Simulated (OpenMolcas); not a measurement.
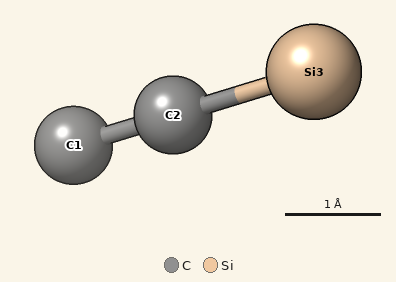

The input geometry (ball-and-stick view, seen at a tilt; atoms are numbered from 1 in the order of the input). Bond lengths as drawn: C–C 1.26 Å and C–Si 1.78 Å.

## Run report: C$_{2}$Si (charge +1), single-point calculation (part 1 of 2)

System: C$_{2}$Si (Silicon dicarbide), charge +1, multiplicity 2.
Method: ROMP2/STO-3G, ROHF (OpenMolcas 26.06).

The geometry is that of the parent species in another charge or spin state. The geometry comes from this level: GFN2-xTB.

**What the program printed**
```
--- Start Module: gateway ---

                                              &GATEWAY

                       available to each process: 1.9 GB of memory, 1 thread

 Basis Set     1 Label: C.STO-3G
 Basis set is read from library:.
 basistype.tbl is not found

 Basis Set     2 Label: SI.STO-3G
 Basis set is read from library:.
 basistype.tbl is not found

++    Symmetry information:
      ---------------------

                    Character Table for C1

                             E
                    a        1  x, y, xy, Rz, z, xz, Ry, yz, Rx, I
--

++    Basis set information:
      ----------------------

      Basis set label: C.STO-3G.........

      Electronic valence basis set:
      ------------------
      Associated Effective Charge   6.000000 au
      Associated Actual Charge      6.000000 au
      Nuclear Model: Point charge

      Shell  nPrim  nBasis  Cartesian Spherical Contaminant
         s       6       2        X
         p       3       1        X

      Basis set label: SI.STO-3G.........

      Electronic valence basis set:
      ------------------
      Associated Effective Charge  14.000000 au
      Associated Actual Charge     14.000000 au
      Nuclear Model: Point charge

      Shell  nPrim  nBasis  Cartesian Spherical Contaminant
         s       9       3        X
         p       6       2        X
--

++    Molecular structure info:
      -------------------------

                    ************************************************
                    **** Cartesian Coordinates / bohr, angstrom ****
                    ************************************************

     Center  Label                x              y              z                     x              y              z
        1      C1              -2.101054       1.393692      -0.987892             -1.111830       0.737510      -0.522770
        2      C2              -0.255434       0.168601      -0.120187             -0.135170       0.089220      -0.063600
        3      SI3              2.356488      -1.562312       1.108079              1.247000      -0.826740       0.586370

                    ***************************************
                    *    InterNuclear Distances / bohr    *
                    ***************************************

               1 C1            2 C2            3 SI3
    1 C1       0.000000
    2 C2       2.379091        0.000000
    3 SI3      5.744627        3.365537        0.000000

                    *******************************************
                    *    InterNuclear Distances / angstrom    *
                    *******************************************

               1 C1            2 C2            3 SI3
    1 C1       0.000000
    2 C2       1.258961        0.000000
    3 SI3      3.039926        1.780965        0.000000
--

            Nuclear Potential Energy             54.71306203 au

--- Stop Module: gateway /rc=_RC_ALL_IS_WELL_ ---

--- Start Module: seward ---

                                              &SEWARD

                       available to each process: 1.9 GB of memory, 1 thread

               SEWARD will generate:
                  Multipole Moment integrals up to order  2
                  Kinetic Energy integrals
                  Nuclear Attraction integrals (point charge)
                  One-Electron Hamiltonian integrals
                  Velocity integrals
                  Orbital angular momentum around (  0.7243  -0.4802   0.3406 )
                  Velocity quadrupole around (  0.7243  -0.4802   0.3406 )
                  Two-Electron Repulsion integrals

                   Integrals are discarded if absolute value <: 1.00E-14
                   Integral cutoff threshold is set to       <: 1.00E-16

            Nuclear Potential Energy             54.71306203 au

      Basis set specifications :
      Symmetry species         a
      Basis functions           19

--- Stop Module: seward /rc=_RC_ALL_IS_WELL_ ---

--- Start Module: scf ---

                                                &SCF

                       available to each process: 1.9 GB of memory, 1 thread

++    Input section:
      --------------

      Header of the integral files:

      Cartesian coordinates in angstrom:
      -----------------------------------------------------
      No.  Label        X            Y            Z
      -----------------------------------------------------
       1   C1        -1.11183000   0.73751000  -0.52277000
       2   C2        -0.13517000   0.08922000  -0.06360000
       3   SI3        1.24700000  -0.82674000   0.58637000
      -----------------------------------------------------
      Nuclear repulsion energy =   54.71306203
--

++    Orbital specifications:
      -----------------------

      Symmetry species               1
                                     a
      Frozen orbitals                0
      Start temperature = 0.500
      End temperature   = 0.010
      Temperature Factor= 0.460
      Deleted orbitals               0
      Total number of orbitals      19
      Number of basis functions     19
--

      Molecular charge                           1.000

++    Optimization specifications:
      ----------------------------

      SCF Algorithm: Conventional USCF
      D(i)-D(i-1) density differences are used
      Number of density matrices in core                 5
      Maximum number of NDDO SCF iterations            400
      Maximum number of HF SCF iterations              400
      Threshold for SCF energy change             1.00E-10
      Threshold for density matrix                1.00E-07
      Threshold for Fock matrix                   1.00E-07
      Threshold for linear dependence             1.00E-09
      Threshold at which DIIS is turned on        1.50E-01
      Maximum depth in the DIIS procedure                5
      Maximum depth in the BFGS Hessian update          30
      Threshold at which QNR/C2DIIS is turned on  7.50E-02
      Threshold for Norm(delta) (QNR/C2DIIS)      1.00E-05
      All orbitals punched on: UHFORB
--

      Input vectors read from INPORB
      Orbital file label: *Guess orbitals

++ Convergence information
                               UHF SCF        iterations: Energy and convergence statistics

Iter     Tot. SCF        One-elec.       Two-elec.     Energy      Max Dij or  Max Fij      DNorm      TNorm      AccCon     Time
         Energy          Energy          Energy        Change      Delta Norm                                                in Sec.
   1  -356.545824721  -599.727578140   188.468691389   0.00E+00    5.23E-02*   2.96E-01*    8.17E+00   6.55E+01   None         0.
   2  -358.399229157  -600.607388030   187.495096843  -1.85E+00*   1.01E-01*   6.98E-02*    4.84E+00   6.54E+01   EDIIS        0.
   3  -359.335635249  -599.392667128   185.343969848  -9.36E-01*   4.00E-01*   1.88E-01*    1.91E+00   6.49E+01   EDIIS        0.
   4  -359.428729512  -602.055260614   187.913469072  -9.31E-02*   3.20E-01*   1.66E-01*    2.09E+00   6.56E+01   EDIIS        0.
   5  -359.819920829  -599.454689604   184.921706744  -3.91E-01*   5.79E-01*   1.84E-01*    1.61E+00   6.48E+01   EDIIS        0.
   6  -359.905897085  -601.345086238   186.726127122  -8.60E-02*   2.64E-01*   1.25E-01*    1.57E+00   6.53E+01   EDIIS        0.
   7  -359.980809811  -600.061609088   185.367737246  -7.49E-02*   2.25E-01*   8.56E-02*    7.75E-01   6.50E+01   EDIIS        0.
   8  -359.989655801  -600.830111533   186.127393702  -8.85E-03*   8.62E-02*   4.50E-02*    6.04E-01   6.52E+01   EDIIS        0.

       Fermi aufbau procedure completed!
      nOcc(alpha)=   13
      nOcc(beta) =   12

   9  -360.004133913  -600.360642331   185.643446388  -1.45E-02*   5.31E-02*   2.12E-02*    2.65E-01   6.51E+01   c2DIIS       0.
  10  -360.008602030  -600.490858328   185.769194267  -4.47E-03*   1.04E-01*   1.50E-02*    1.48E-01   6.51E+01   QNRc2DIIS    0.
  11  -360.012000734  -600.476883043   185.751820278  -3.40E-03*   4.98E-02*   1.56E-02*    1.26E-01   6.51E+01   QNRc2DIIS    0.
  12  -360.013655176  -600.485508154   185.758790947  -1.65E-03*   5.00E-02*   1.43E-02*    6.02E-02   6.51E+01   QNRc2DIIS    0.
  13  -360.015305210  -600.488702020   185.760334779  -1.65E-03*   4.97E-02*   1.42E-02*    6.02E-02   6.51E+01   QNRc2DIIS    0.
  14  -360.016931315  -600.488676675   185.758683330  -1.63E-03*   4.92E-02*   1.41E-02*    5.97E-02   6.51E+01   QNRc2DIIS    0.
  15  -360.018519578  -600.486971554   185.755389946  -1.59E-03*   5.87E-02*   1.38E-02*    5.91E-02   6.51E+01   QNRc2DIIS    0.
  16  -360.020378377  -600.483988778   185.750548370  -1.86E-03*   5.52E-02*   1.35E-02*    7.09E-02   6.51E+01   QNRc2DIIS    0.
  17  -360.022073793  -600.478947220   185.743811397  -1.70E-03*   5.18E-02*   1.35E-02*    6.69E-02   6.51E+01   QNRc2DIIS    0.
  18  -360.023607498  -600.475320929   185.738651401  -1.53E-03*   1.76E+00*   1.32E-02*    6.32E-02   6.51E+01   QNRc2DIIS    0.
  19  -359.929391707  -600.269882989   185.627429252   9.42E-02*   7.65E-01*   9.04E-02*    2.31E+00   6.52E+01   QNRc2DIIS    0.
  20  -360.021067966  -600.375908118   185.641778122  -9.17E-02*   6.38E-01*   2.44E-02*    1.08E+00   6.51E+01   QNRc2DIIS    0.
  21  -360.031620701  -600.465181754   185.720499023  -1.06E-02*   6.04E-01*   6.79E-03*    8.35E-01   6.51E+01   QNRc2DIIS    0.
  22  -360.022824621  -600.387365859   185.651479208   8.80E-03*   8.80E-02*   2.27E-02*    7.89E-01   6.51E+01   QNRc2DIIS    0.
  23  -360.026661598  -600.402039194   185.662315566  -3.84E-03*   2.16E-01*   1.76E-02*    1.18E-01   6.51E+01   QNRc2DIIS    0.
  24  -360.031971292  -600.428946284   185.683912961  -5.31E-03*   1.06E-01*   6.15E-03*    2.87E-01   6.51E+01   QNRc2DIIS    0.
  25  -360.032738758  -600.435620372   185.689819584  -7.67E-04*   2.26E-02*   9.88E-04*    1.39E-01   6.51E+01   QNRc2DIIS    0.
  26  -360.032765572  -600.437909287   185.692081684  -2.68E-05*   3.32E-03*   7.94E-05*    2.93E-02   6.51E+01   QNRc2DIIS    0.
  27  -360.032765754  -600.438174248   185.692346464  -1.81E-07*   1.39E-03*   5.04E-05*    4.28E-03   6.51E+01   QNRc2DIIS    0.
  28  -360.032765797  -600.438039993   185.692212165  -4.35E-08*   2.65E-04*   1.25E-05*    1.82E-03   6.51E+01   QNRc2DIIS    0.
  29  -360.032765803  -600.438064107   185.692236275  -5.17E-09*   9.90E-05*   4.15E-06*    3.50E-04   6.51E+01   QNRc2DIIS    0.
  30  -360.032765803  -600.438068095   185.692240262  -3.86E-10*   5.61E-06    7.25E-07*    1.30E-04   6.51E+01   QNRc2DIIS    0.
  31  -360.032765803  -600.438067947   185.692240114  -3.64E-12    1.60E-06    7.05E-07*    7.61E-06   6.51E+01   QNRc2DIIS    0.
  32  -360.032765803  -600.438068366   185.692240532  -1.88E-12    4.16E-06    6.85E-07*    2.73E-06   6.51E+01   QNRc2DIIS    0.
  33  -360.032765803  -600.438069976   185.692242143  -3.30E-12    1.69E-06    6.45E-07*    7.13E-06   6.51E+01   QNRc2DIIS    0.
  34  -360.032765803  -600.438069003   185.692241170  -9.09E-13    5.67E-07    6.38E-07*    2.87E-06   6.51E+01   QNRc2DIIS    0.
  35  -360.032765803  -600.438068983   185.692241150  -1.71E-13    1.62E-06    6.31E-07*    9.77E-07   6.51E+01   QNRc2DIIS    0.
  36  -360.032765803  -600.438068592   185.692240759  -2.05E-12    1.34E-06    6.09E-07*    2.82E-06   6.51E+01   QNRc2DIIS    0.
  37  -360.032765803  -600.438068413   185.692240580  -1.25E-12    1.28E-06    5.90E-07*    2.33E-06   6.51E+01   QNRc2DIIS    0.
  38  -360.032765803  -600.438068324   185.692240491  -9.66E-13    9.59E-07    5.72E-07*    2.22E-06   6.51E+01   QNRc2DIIS    0.
  39  -360.032765803  -600.438068452   185.692240619  -8.53E-13    1.03E-06    5.59E-07*    1.66E-06   6.51E+01   QNRc2DIIS    0.
  40  -360.032765803  -600.438068477   185.692240643  -9.09E-13    3.89E-05*   5.45E-07*    1.79E-06   6.51E+01   QNRc2DIIS    0.
  41  -360.032765803  -600.438068453   185.692240620  -1.67E-11    2.52E-07    5.72E-08     6.75E-05   6.51E+01   QNRc2DIIS    0.

       Convergence after  41 Iterations
--

 *****************************************************************************************************************************
 *                                             SCF/KS-DFT Program, Final results                                             *
 *                                                       Final Results                                                       *
 *****************************************************************************************************************************

::    Total SCF energy                               -360.0327658029
      One-electron energy                            -600.4380684529
      Two-electron energy                             185.6922406197
      Nuclear repulsion energy                         54.7130620302
      Kinetic energy (interpolated)                   355.3157466924
      Virial theorem                                    1.0132755701
      Total spin, S(S+1)                                1.5314400117
      Total spin, S                                     0.8347059645
      Max non-diagonal density matrix element           0.0000000948
      Max non-diagonal Fock matrix element              0.0000000160

      All orbitals with orbital energies smaller than  E(LUMO)+0.5 are printed

++    Molecular orbitals:
      -------------------

      Title: UHF orbitals (alpha)

      Molecular orbitals for symmetry species 1: a

          Orbital            1         2         3         4         5         6         7         8         9        10
          Energy          -68.3514  -11.3002  -11.1905   -6.3281   -4.3452   -4.3418   -4.3418   -1.2045   -0.9300   -0.7661
          Occ. No.          1.0000    1.0000    1.0000    1.0000    1.0000    1.0000    1.0000    1.0000    1.0000    1.0000

          Orbital           11        12        13        14        15        16        17        18
          Energy           -0.6234   -0.6234   -0.6033   -0.1280   -0.1280    0.1821    0.1821    0.2679
          Occ. No.          1.0000    1.0000    1.0000    0.0000    0.0000    0.0000    0.0000    0.0000

--

      All orbitals with orbital energies smaller than  E(LUMO)+0.5 are printed

++    Molecular orbitals:
      -------------------

      Title: UHF orbitals (beta)

      Molecular orbitals for symmetry species 1: a

          Orbital            1         2         3         4         5         6         7         8         9        10
          Energy          -68.3521  -11.2355  -11.2182   -6.3294   -4.3466   -4.3466   -4.3407   -1.1768   -0.9226   -0.6283
          Occ. No.          1.0000    1.0000    1.0000    1.0000    1.0000    1.0000    1.0000    1.0000    1.0000    1.0000

          Orbital           11        12        13        14        15        16        17        18
          Energy           -0.6036   -0.6036   -0.1064   -0.1064   -0.0203    0.2334    0.2334    0.2423
          Occ. No.          1.0000    1.0000    0.0000    0.0000    0.0000    0.0000    0.0000    0.0000

--

++    Molecular charges:
      ------------------

      Mulliken charges per centre and basis function type
      ---------------------------------------------------

                            C1                      C2                      SI3
                     alpha        beta       alpha        beta       alpha        beta
      1s           1.8540      1.3449      1.5567      1.6941      2.9249      2.9313
      2px          0.7217      0.1325      0.3928      0.6282      1.2857      1.2571
      2pz          0.7478      0.1293      0.2692      0.7325      1.0716      1.1421
      2py          0.7404      0.1302      0.3039      0.7032      1.1313      1.1745
      Total        4.0639      1.7370      2.5225      3.7579      6.4136      6.5050
      Total              5.8009                  6.2804                 12.9186

      Charge            0.1991                 -0.2804                  1.0814

      Total electronic charge=   25.000000

      Total            charge=    1.000000
--

++    Molecular orbitals:
      -------------------

      Title: Natural orbitals

      Molecular orbitals for symmetry species 1: a

          Orbital            1         2         3         4         5         6         7         8         9        10
          Energy          -68.3517  -11.2642  -11.2005   -6.3287   -4.3428   -2.2749   -4.3442   -2.9318   -0.9149   -0.9439
          Occ. No.          2.0000    2.0000    2.0000    2.0000    2.0000    2.0000    2.0000    2.0000    1.9990    1.9944

          Orbital           11        12        13        14        15        16        17        18        19
          Energy           -0.5372   -0.5372   -0.4004    0.0193    0.0193    0.3080    0.8833   -0.0051   -0.0051
          Occ. No.          1.7848    1.7848    1.0000    0.2152    0.2152    0.0056    0.0010    0.0000    0.0000

--

++    Molecular properties:
      ---------------------

      Charge (e):
                      =    1.0000
      Dipole Moment (debye):
      Origin of the operator (angstrom)=    0.3833   -0.2541    0.1802
                   X=  1.7595E+00               Y= -1.1659E+00               Z=  8.2741E-01           Total=  2.2671E+00
      Center of Charge (angstrom)
                     X=    0.74961939               Y=   -0.49685700               Z=    0.35250256
      Quadrupole Moment (debye*angstrom):
      Origin of the operator (angstrom)=    0.3833   -0.2541    0.1802
                  XX= -1.3140E+01              XY= -2.4982E+00              XZ=  1.7701E+00              YY= -1.5247E+01
                  YZ= -1.1746E+00              ZZ= -1.6073E+01
      In traceless form (debye*angstrom)
                  XX=  2.5199E+00              XY= -3.7473E+00              XZ=  2.6551E+00              YY= -6.4079E-01
                  YZ= -1.7619E+00              ZZ= -1.8791E+00
--

--- Stop Module: scf /rc=_RC_ALL_IS_WELL_ ---
--- Module scf spent 1 second ---

--- Start Module: rasscf ---

                                              &RASSCF

                       available to each process: 1.9 GB of memory, 1 thread

      Header of the ONEINT file:
      --------------------------

      OrdInt status: non-squared

      Cartesian coordinates in angstrom:
      -----------------------------------------------------
      No.  Label        X            Y            Z
      -----------------------------------------------------
       1   C1        -1.11183000   0.73751000  -0.52277000
       2   C2        -0.13517000   0.08922000  -0.06360000
       3   SI3        1.24700000  -0.82674000   0.58637000
      -----------------------------------------------------
      Nuclear repulsion energy =   54.71306203

++    Wave function specifications:
      -----------------------------
```

Cost: the OpenMolcas run behind this (3 atoms in its input) needed 3.3 s on one thread of Arm Neoverse V1. Launch command: `pymolcas run.input > run.log`. The host was shared with other jobs, which can slow a run.
